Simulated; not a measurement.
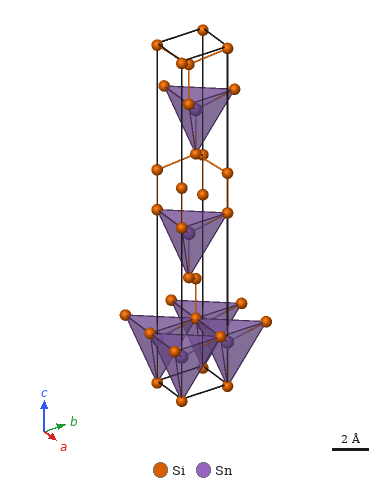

The figure gives a polyhedral picture of the atoms, viewed slightly off an axis. Thin lines show the conventional unit cell, with boundary atoms drawn in all their periodic places. Some atoms of the next cells are drawn as well.

Si3Sn, space group R3m (No. 160), a = 4.048 Å, b = 4.048 Å, c = 19.901 Å, α = 90.00°, β = 90.00°, γ = 120.00°. Origin of the cell: a structure type filled with these elements by a generator (whether the compound takes this form wasn't checked). Earlier steps of the study, as a rule a relaxation of our own, may have changed the cell and positions, so they can lie some per cent off the listed ones. It was the input of a calculation with the program.

This one geometry was computed with an electronic-structure code (DFT, plane waves, PAW) at four levels of theory: PBE0, r2SCAN, PBE and PBE with spin-orbit coupling. It was relaxed beforehand with r2SCAN.

Which level gives the highest pressure at this volume, and what does that say about its equilibrium volume?

Highest: PBE (1.5 GPa) and PBE with spin-orbit coupling (1.4 GPa), which points to the largest equilibrium volume. Lowest, with the smallest volume: PBE0 (-0.5 GPa) and r2SCAN (0.0 GPa). Levels within 0.5 GPa of each other can't be told apart.

How does the band gap change with the level of theory?

PBE with spin-orbit coupling: a gap of 0.09 eV, indirect; PBE: a gap of 0.20 eV, indirect; r2SCAN: a gap of 0.35 eV, indirect; PBE0: a gap of 1.30 eV, indirect.

Collect the results in a table.

| level | cutoff (eV) | k-mesh of the run's cell | gap (eV) | pressure (GPa) |
| --- | --- | --- | --- | --- |
| PBE0 | 420 | 6×6×6 | 1.30 | -0.5 |
| r2SCAN | 500 | 8×8×8 | 0.35 | 0.0 |
| PBE | 420 | 8×8×8 | 0.20 | 1.5 |
| PBE with spin-orbit coupling | 420 | 8×8×8 | 0.09 | 1.4 |

Gaps are taken on the k-mesh, the band path or extra points of each run.

Run times: 4 timed runs behind this (inputs of 4 atoms) took 14 s to 8.6 min of wall time each, on 2 threads of Arm Neoverse V1. Among them: PBE band structure, 14 s; r2SCAN single point, 22 s; PBE0 single point, 8.6 min. Launch command: `dft run input.yaml --threads 2 --pin off --max-ram 2211MiB --backend cpu --events-out ev --progress --plain --runs-dir out`. The times give a sense of scale, and aren't a controlled comparison. The hosts were shared, so the times are rough. The program was a development build.
